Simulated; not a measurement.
# Single-point calculation of AlO2

System: AlO2 (P6/mmm, 3 atoms in the cell).
Method: DFT PBE, scalar-relativistic, plane waves, PAW, no spin polarisation.

The structure was built on a prototype by a generator; it need not be a known phase. It belongs to a series of runs on one base structure; here: AlB2 type (P6/mmm, No. 191). Figures and captions count atoms from 1; the log counts them from 0 in places.

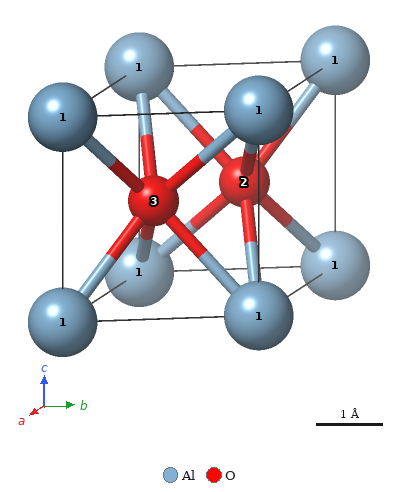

**Figure 1.** The structure as given in the input (ball-and-stick view of the cell of the calculation, seen slightly off an axis; atoms are numbered from 1 in the order of the input).

## Input file
```yaml
crystal:
  lattice:
    - [3.0371331173, 0.0, 0.0]
    - [-1.5185665587, 2.6302344343, 0.0]
    - [0.0, 0.0, 3.2792965553]
  atoms:
    - { symbol: Al, position: [0.0, 0.0, 0.0] }
    - { symbol: O, position: [0.3333333333, 0.6666666667, 0.5] }
    - { symbol: O, position: [0.6666666667, 0.3333333333, 0.5] }
basis:
  ecutwfc: 420
kpoints:
  mp_grid: { grid: [6, 6, 6] }
hamiltonian:
  xc: pbe
scf:
  occupations: { method: gaussian, width: 0.1 }
  lower_state_search: "off"
output:
  forces: true
  stress: true
  eigenvalues: true
```

Hardware: 1 thread of Intel Xeon (Granite Rapids), 192 GiB of memory available, shared host.

Run as:
```bash
dft run input.yaml --threads 1 --pin off --max-ram 2560MiB --backend cpu --events-out ev --progress --plain --runs-dir out
```

## The program's output
```
Engine: dft, x86_64-unknown-linux-gnu
Pseudopotentials: kind: paw
Pseudopotential: Al, paw, valence charge 3, recommended cutoff 420 eV (normal), Al.paw
Pseudopotential: O, paw, valence charge 6, recommended cutoff 420 eV (normal), O.paw
Functional definition: PBE
  parameter kappa = 0.804
  parameter beta = 0.06672455060314922
  exchange = pbe_x(kappa = kappa, mu = beta*pi^2/3)
  correlation = pbe_c(beta = beta)
Crystal: 3 atoms, lattice volume = 26.196 Å³
Basis set: ecut = 420 eV, 527 PW (Γ), exchange–correlation on 48×48×48 points (8 copies of the dense FFT grid, shifted against one another)
Bands: 12, of which v1, the nominal top of the filled ones, is band 8 counted from 1 (7 counted from 0)
Symmetry: 24 space group operations
Space group: P6/mmm (ITA 191), of the structure as read, at distance tolerance 3.0e-5 Å
k-points: 28 of 216
Non-local potential: Al, projectors of the file, l = 0: 2, l = 1: 2, l = 2: 1
Non-local potential: O, projectors of the file, l = 0: 2, l = 1: 2, l = 2: 1
PAW form: soft (Blöchl's): semilocal exchange-correlation on the pseudo side does not see the compensation charge
PAW one-centre angular grid: Al, 110 points (default); XC on 64 Gauss nodes
PAW one-centre angular grid: O, 110 points (default); XC on 64 Gauss nodes
Initial density: superposition of atomic densities (neutral atoms: chi_scale 0, normalization atom), corrected by the library's trained network
Initial wavefunctions: pseudopotential atomic-orbital guess
Functional: x = pbe(κ = 0.804, μ = 0.2195149727645171), c = pbe(β = 0.06672455060314922)
SCF iter   1: F=—  HF=-1664.491430 eV  |F-HF|=—  |Δ(HF+E_count)|=         —  Δρ=2.05e-2  dr2=1.43e-1  ethr=1.77e-3  ⟨swp⟩=5.0  Hψ=1759  notcnv=0
preconditioner: auto → none  [metal: Δε(μ)=0.049 eV  Ē_g=13.820 eV  σ=0.100 eV  W_gap=0.27  n_scr=8 (ndim 8)  ℏωp=28.1 eV  f_vac=0.000  D(μ)=1.33/eV (n_scr^D=8)  sad-step TF]
SCF iter   2: F=—  HF=-1664.475338 eV  |F-HF|=—  |Δ(HF+E_count)|=   1.61e-2  Δρ=1.34e-2  dr2=7.17e-2  ethr=9.51e-4  ⟨swp⟩=1.0  Hψ=560  notcnv=0
SCF iter   3: F=—  HF=-1664.460218 eV  |F-HF|=—  |Δ(HF+E_count)|=   1.51e-2  Δρ=2.87e-3  dr2=7.55e-4  ethr=4.78e-4  ⟨swp⟩=2.1  Hψ=430  notcnv=0
SCF iter   4: F=—  HF=-1664.460105 eV  |F-HF|=—  |Δ(HF+E_count)|=   1.13e-4  Δρ=6.12e-4  dr2=1.05e-4  ethr=5.03e-6  ⟨swp⟩=2.4  Hψ=536  notcnv=0
SCF iter   5: F=—  HF=-1664.460085 eV  |F-HF|=—  |Δ(HF+E_count)|=   1.92e-5  Δρ=2.37e-4  dr2=1.54e-5  ethr=7.01e-7  ⟨swp⟩=1.0  Hψ=324  notcnv=0
SCF iter   6: F=—  HF=-1664.459903 eV  |F-HF|=—  |Δ(HF+E_count)|=   1.82e-4  Δρ=1.02e-5  dr2=1.49e-8  ethr=6.67e-10  ⟨swp⟩=4.9  Hψ=1454  notcnv=0
SCF iter   7: F=-1664.459903 eV  HF=-1664.459903 eV  |F-HF|=4.92e-9  |Δ(HF+E_count)|=   2.92e-9  Δρ=5.28e-6  dr2=5.88e-9  ethr=9.92e-11  ⟨swp⟩=1.0  Hψ=989  notcnv=0
SCF 1 converged in 7 iterations: F = -1664.459903 eV  dr2 = 5.88e-9
  greatest PAW one-centre occupation: 0.912 electrons in one spin orbital (limit 2), on the O atom at site 2 (counted from 0), in its partial waves of l = 0
```

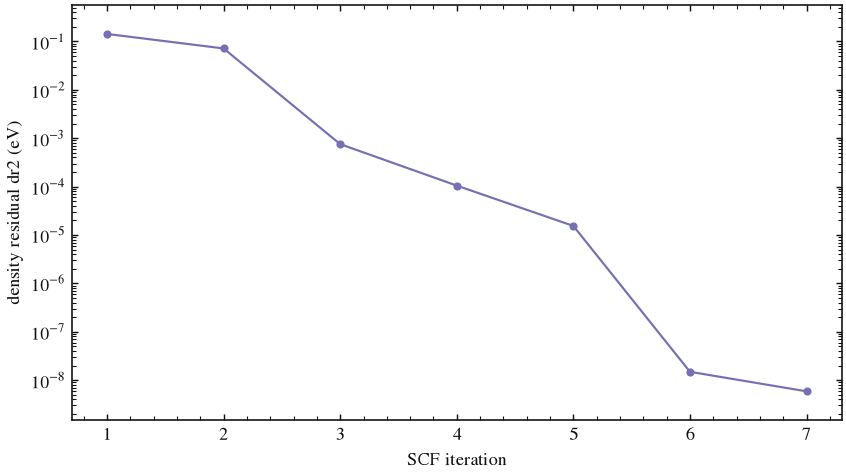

**Figure 2.** Convergence of the self-consistent field: density residual dr2 against the SCF iteration. The residual falls at every step.

```
SCF converged after 7 iterations
Free energy (F): -1664.459903 eV
Harris-Foulkes:  -1664.459903 eV  (|F-HF|=4.92e-9)
Internal energy: -1664.451890 eV  (E = F + TS)
E sigma→0 (E₀):  -1664.455897 eV
Entropy (-TS):   -0.008013 eV (-2.671 meV/atom)
Fermi energy:    11.293443 eV
--- Per-component energies (eV) ---
  E_band       = 27.486505
  E_kinetic    = 378.575115
  E_local      = -736.328357  (includes V_loc(G=0)·N_el)
  E_nonlocal   = 106.550513
  E_hartree    = 285.303930
  E_xc         = -189.265106
  E_vxc        = -220.151142  (∫ρ·V_xc dr)
  E_paw        = -780.367530  (= ΣΔE_a)
  E_vpaw       = -71.769667  (= ΣTr[D̂ρ^β])
  E_aug_tail   = 0.004611  (compensation charges beyond the density's cutoff)
  E_ewald      = -728.925067
  E_smearing   = -0.008013  (= −TS)
  E_closure    = 0.000000  (closes the sum)
  Σ components = -1664.459903   (vs F -1664.459903, Δ=0.00e0)
--- Forces (eV/Å), atoms counted from 1 ---
  atom   1  Al     0.00000000    -0.00000000     0.00000000
  atom   2  O     -0.00000000    -0.00000000     0.00000000
  atom   3  O      0.00000000     0.00000000     0.00000000
  max |Σ_I F_I| component: 1.11e-16 eV/Å
--- Stress (GPa, compression-positive) ---
       84.681781       0.000000       0.000000
        0.000000      84.681781       0.000000
        0.000000       0.000000     -22.620482
  P = ⅓ Tr σ = 48.9144 GPa (489.144 kbar)
--- Band table (eV; the first three rows and the last of 28) ---
  k-point 0: bands = ["-13.1534", "-3.4328", "2.9965", "3.7016", "3.7016", "6.2880", "9.6032", "9.6032", "9.7018", "17.9082", "21.7057", "22.5612"]
  k-point 1: bands = ["-13.0715", "-3.4084", "1.5614", "3.7438", "3.7438", "8.1868", "9.5546", "9.6578", "9.6578", "17.7211", "21.8987", "22.1474"]
  k-point 2: bands = ["-12.8990", "-3.3589", "-0.0577", "3.8284", "3.8284", "9.2700", "9.7701", "9.7701", "11.0881", "16.6731", "21.4112", "21.4112"]
  k-point 27: bands = ["-9.2219", "-9.2219", "0.4196", "3.9727", "3.9727", "8.6951", "8.6951", "10.2205", "14.0190", "16.3438", "16.3438", "16.7120"]
```

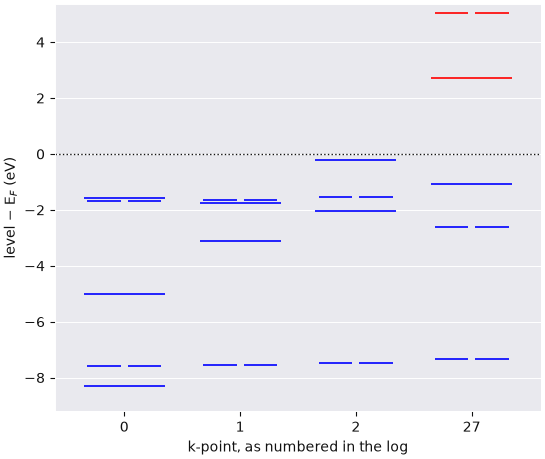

**Figure 3.** Kohn–Sham levels near the Fermi level (dotted) at the few k-points that the log prints; levels within 0.02 eV of each other stand side by side. The system is metallic on the full mesh.

## Summary

```csv
quantity,value
outcome,converged
space group (tolerance 0.01 Å),P6/mmm (191)
electrons treated,15
free energy,−1664.4599 eV
Fermi energy,11.293 eV
gap on the k-point mesh,none (metallic)
pressure,48.91 GPa
largest force (length of the vector),under 0.001 eV/Å
peak memory,0.31 GiB
```

## Remarks

The cell holds an odd number of electrons but the run has no spin polarisation, so it comes out as a metal.

Time and hardware: the PBE single point behind this (3 atoms in its input) took 0.44 s on one thread of Intel Xeon 6975P-C (Granite Rapids). The machine was shared, so the time is rough. The program was a development build.
